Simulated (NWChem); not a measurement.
Single-point calculation, with input and output: BNH7F

- system: BNH7F
- method: HF/def2-TZVP, RHF (NWChem 7.3.0)

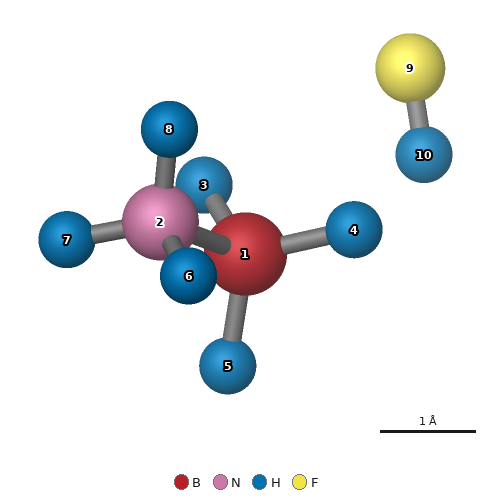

*The structure (ball-and-stick view, seen at a tilt; atoms are numbered from 1 in the order of the input).*

Bond lengths as drawn: B–H 1.21 Å, B–N 1.64 Å, F–H 0.92 Å and H–N 1.01 Å.

### Input
```
start bfh7n
title "BFH7N"
memory stack 880 mb heap 220 mb global 1100 mb

geometry noautosym nocenter noautoz
  B     -0.202830     0.257950    -0.768420
  N      0.194970    -0.247950     0.738680
  H     -0.089730    -0.721250    -1.474020
  H     -1.344120     0.656850    -0.680220
  H      0.592880     1.133750    -1.031420
  H      0.129270     0.514150     1.405680
  H      1.145080    -0.604150     0.762280
  H     -0.425520    -0.989350     1.047480
  F     -2.451710    -0.829040    -2.587390
  H     -2.107210     0.020660    -2.662640
end

basis spherical bse
  B library def2-TZVP
  N library def2-TZVP
  H library def2-TZVP
  F library def2-TZVP
end

scf
  thresh 1e-08
  maxiter 80
  print low
end

task scf
```

Hardware: 1 thread of AMD EPYC (Zen 5), 16 GiB of memory available, shared host.

Launch command:
```bash
nwchem bfh7n.nw > bfh7n.out
```

### The program's output
```
Northwest Computational Chemistry Package (NWChem) 7.3.0
             --------------------------------------------------------

           Job information
           ---------------

    nwchem branch   = 7.3.0
    use scalapack   = T
    input           = bfh7n.nw
    prefix          = bfh7n.
    data base       = ./bfh7n.db
    status          = startup
    nproc           =        1

           Memory information
           ------------------

    heap     =     28835834 doubles =      220.0 Mbytes
    stack    =    115343359 doubles =      880.0 Mbytes
    global   =    144179200 doubles =     1100.0 Mbytes (distinct from heap & stack)
    total    =    288358393 doubles =     2200.0 Mbytes
    verify   = yes
    hardfail = no

           Directory information
           ---------------------

  0 permanent = .
  0 scratch   = .

                                NWChem Input Module
                                -------------------

                                       BFH7N
                                       -----

 Scaling coordinates for geometry "geometry" by  1.889725989
 (inverse scale =  0.529177249)

                             Geometry "geometry" -> ""
                             -------------------------

 Output coordinates in angstroms (scale by  1.889725989 to convert to a.u.)

  No.       Tag          Charge          X              Y              Z
 ---- ---------------- ---------- -------------- -------------- --------------
    1 B                    5.0000    -0.20283000     0.25795000    -0.76842000
    2 N                    7.0000     0.19497000    -0.24795000     0.73868000
    3 H                    1.0000    -0.08973000    -0.72125000    -1.47402000
    4 H                    1.0000    -1.34412000     0.65685000    -0.68022000
    5 H                    1.0000     0.59288000     1.13375000    -1.03142000
    6 H                    1.0000     0.12927000     0.51415000     1.40568000
    7 H                    1.0000     1.14508000    -0.60415000     0.76228000
    8 H                    1.0000    -0.42552000    -0.98935000     1.04748000
    9 F                    9.0000    -2.45171000    -0.82904000    -2.58739000
   10 H                    1.0000    -2.10721000     0.02066000    -2.66264000

      Atomic Mass
      -----------

      B                 11.009310
      N                 14.003070
      H                  1.007825
      F                 18.998400

 Effective nuclear repulsion energy (a.u.)      72.1498143842

            Nuclear Dipole moment (a.u.)
            ----------------------------
        X                 Y               Z
 ---------------- ---------------- ----------------
   -45.0021236646   -14.9224102414   -46.4697037646

            XYZ format geometry
            -------------------
    10
 geometry
 B                    -0.20283000     0.25795000    -0.76842000
 N                     0.19497000    -0.24795000     0.73868000
 H                    -0.08973000    -0.72125000    -1.47402000
 H                    -1.34412000     0.65685000    -0.68022000
 H                     0.59288000     1.13375000    -1.03142000
 H                     0.12927000     0.51415000     1.40568000
 H                     1.14508000    -0.60415000     0.76228000
 H                    -0.42552000    -0.98935000     1.04748000
 F                    -2.45171000    -0.82904000    -2.58739000
 H                    -2.10721000     0.02066000    -2.66264000

 ==============================================================================
                                internuclear distances
 ------------------------------------------------------------------------------
       center one      |      center two      | atomic units |  angstroms
 ------------------------------------------------------------------------------
    2 N                |   1 B                |     3.09680  |     1.63876
    3 H                |   1 B                |     2.29078  |     1.21223
    4 H                |   1 B                |     2.29074  |     1.21221
    5 H                |   1 B                |     2.29066  |     1.21217
    6 H                |   2 N                |     1.91786  |     1.01489
    7 H                |   2 N                |     1.91800  |     1.01496
    8 H                |   2 N                |     1.91790  |     1.01491
   10 H                |   9 F                |     1.73848  |     0.91996
 ------------------------------------------------------------------------------
                         number of included internuclear distances:          8
 ==============================================================================

 ==============================================================================
                                 internuclear angles
 ------------------------------------------------------------------------------
        center 1       |       center 2       |       center 3       |  degrees
 ------------------------------------------------------------------------------
    2 N                |   1 B                |   3 H                |   105.27
    2 N                |   1 B                |   4 H                |   105.26
    2 N                |   1 B                |   5 H                |   105.26
    3 H                |   1 B                |   4 H                |   113.33
    3 H                |   1 B                |   5 H                |   113.33
    4 H                |   1 B                |   5 H                |   113.33
    1 B                |   2 N                |   6 H                |   110.91
    1 B                |   2 N                |   7 H                |   110.91
    1 B                |   2 N                |   8 H                |   110.91
    6 H                |   2 N                |   7 H                |   107.99
    6 H                |   2 N                |   8 H                |   108.00
    7 H                |   2 N                |   8 H                |   107.99
 ------------------------------------------------------------------------------
                            number of included internuclear angles:         12
 ==============================================================================

                      Basis "ao basis" -> "" (spherical)
                      -----
  [basis functions not shown]

 Summary of "ao basis" -> "" (spherical)
 ------------------------------------------------------------------------------
       Tag                 Description            Shells   Functions and Types
 ---------------- ------------------------------  ------  ---------------------
 B                         def2-TZVP                11       31   5s3p2d1f
 N                         def2-TZVP                11       31   5s3p2d1f
 H                         def2-TZVP                 4        6   3s1p
 F                         def2-TZVP                11       31   5s3p2d1f

                                 NWChem SCF Module
                                 -----------------

                                       BFH7N

  ao basis        = "ao basis"
  functions       =   135
  atoms           =    10
  closed shells   =    14
  open shells     =     0
  charge          =   0.00
  wavefunction    = RHF
  input vectors   = atomic
  output vectors  = ./bfh7n.movecs
  use symmetry    = F
  symmetry adapt  = F

 Forming initial guess at       0.0s

 Starting SCF solution at       0.3s

       Final RHF  results
       ------------------

         Total SCF energy =   -182.715644344691
      One-electron energy =   -394.240259199712
      Two-electron energy =    139.374800470815
 Nuclear repulsion energy =     72.149814384205

        Time for solution =     19.1s

 Task  times  cpu:       19.4s     wall:       19.4s
 Total times  cpu:       19.4s     wall:       19.4s
```

### Results in brief

```json
{"quantity": "outcome", "value": "converged"}
{"quantity": "total energy", "value": "−182.715644 hartree"}
{"quantity": "basis functions", "value": "135"}
{"quantity": "wall time", "value": "20 s"}
{"quantity": "peak memory", "value": "0.11 GiB"}
```
